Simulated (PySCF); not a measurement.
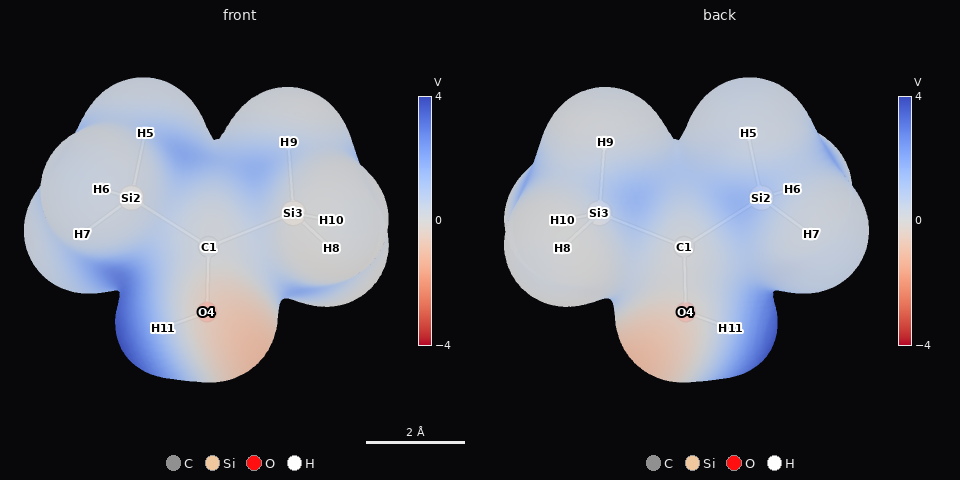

The picture shows: CH7OSi2 (SMILES O[C]([SiH3])[SiH3]) (doublet). The molecular electrostatic potential painted on the density surface at 0.004 e/bohr³, seen from the front and from behind; the colour scale runs from red (negative) to blue (positive).

Geometry: PBE0-D3(BJ)/def2-SVP.

Theory: UKS B3LYP, IGLO-III on C O Si, pcH-1 on H, non-relativistic, mean-field spin-orbit, GIAO in PySCF 2.14.0, density-fitted response routines.

| atom | x (Å) | y (Å) | z (Å) |
| --- | --- | --- | --- |
| C | 0.0359 | -0.4668 | 0.0245 |
| Si | 1.3450 | 0.7409 | -0.5291 |
| Si | -1.6776 | -0.0187 | 0.6186 |
| O | 0.2490 | -1.8092 | -0.0548 |
| H | 0.9931 | 2.1121 | -0.0626 |
| H | 1.5104 | 0.7556 | -2.0212 |
| H | 2.6722 | 0.3232 | 0.0364 |
| H | -1.9565 | -0.6178 | 1.9616 |
| H | -1.7633 | 1.4698 | 0.7097 |
| H | -2.7303 | -0.5109 | -0.3259 |
| H | 1.1569 | -2.0027 | -0.3198 |

Question: Which sites attract a positive test charge, and which a negative one?

Answer: A positive charge is drawn to the negative regions and a negative charge to the positive ones. The most negative region (about −1.0 V) lies over O4, the most positive (about +3.6 V) over H11. O4 is a likely acceptor of a hydrogen bond.

Timing: the PySCF run behind this (11 atoms in its input) needed 41 s of wall time on one thread of Arm Neoverse V1, with a peak memory of 0.85 GiB. The host was shared, so the time is rough.
